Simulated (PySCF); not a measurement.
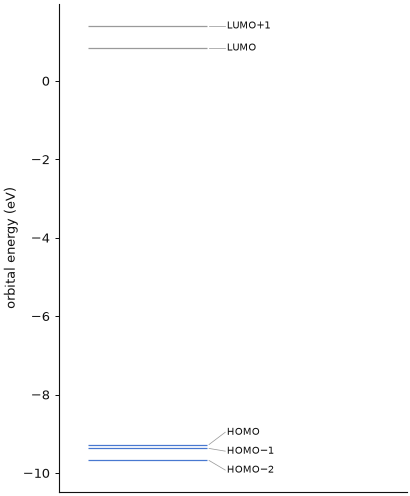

Kohn-Sham orbital energies near the frontier, PBE0/def2-SVPD (IEF-PCM acetonitrile), PySCF 2.14.0, at a PBE0-D3(BJ)/def2-SVP geometry (no frequency check); empty levels in grey, levels within 0.03 eV side by side.

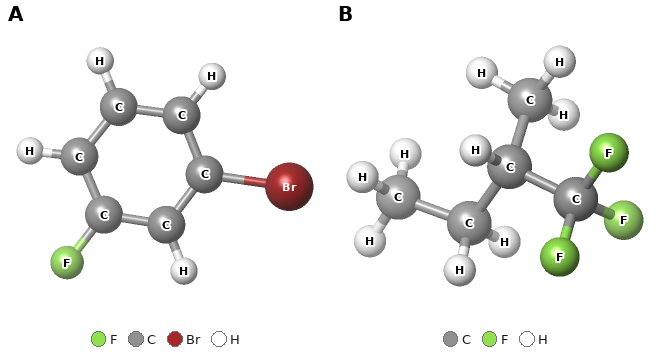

### Which molecule has this level scheme? The candidates are drawn in the second picture.

Structure B, C₅H₉F₃, SMILES CC[C@H](C)C(F)(F)F. HOMO −9.27 eV, LUMO 0.84 eV, separation 10.11 eV.

Caveats: one conformer of a flexible molecule; empty levels above zero depend strongly on the basis.

Cost: of two timed runs behind this (TDDFT PBE0/def2-SVPD), the shorter took 85 s of wall time and the longer 1.9 min, on one thread of Intel Xeon at 2.5 GHz. Shared hosts.
